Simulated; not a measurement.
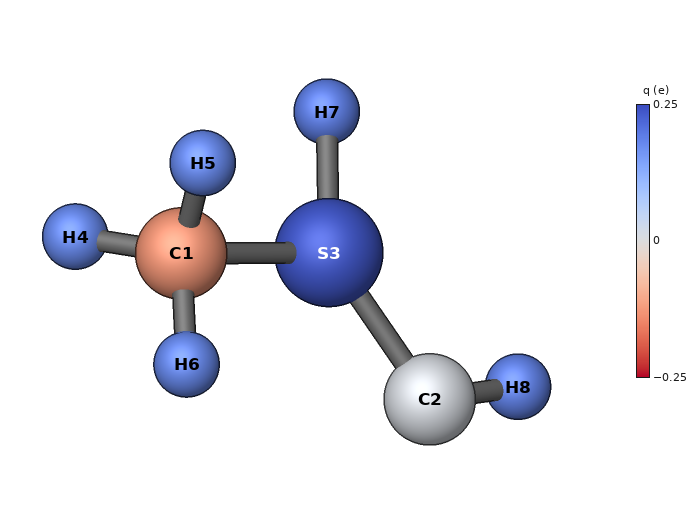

Atoms are coloured by their Mulliken charges. State: charge +1, singlet. The computed structure is the end point of a PBE-D4/def2-SVP optimisation. No frequency run is at hand to confirm it as a minimum. Level of theory: RKS PBE-D4/def2-SVP.

Which atom carries the highest charge (most positive or least negative)?

Answer. S3 (0.23 e).

And the lowest?

Answer. C1 (−0.13 e).

List the Mulliken charges.

```json
{"atom": "C1", "value (e)": "−0.13"}
{"atom": "C2", "value (e)": "0.01"}
{"atom": "S3", "value (e)": "0.23"}
{"atom": "H4", "value (e)": "0.17"}
{"atom": "H5", "value (e)": "0.17"}
{"atom": "H6", "value (e)": "0.17"}
{"atom": "H7", "value (e)": "0.18"}
{"atom": "H8", "value (e)": "0.18"}
```

Mulliken values depend strongly on the basis set and can even reverse the polarity of a bond.

Run time: the run behind this (8 atoms in its input) needed 8.5 s of wall time on 2 threads of Arm Neoverse V2. The host was shared, so the time is rough. The program was a development build.
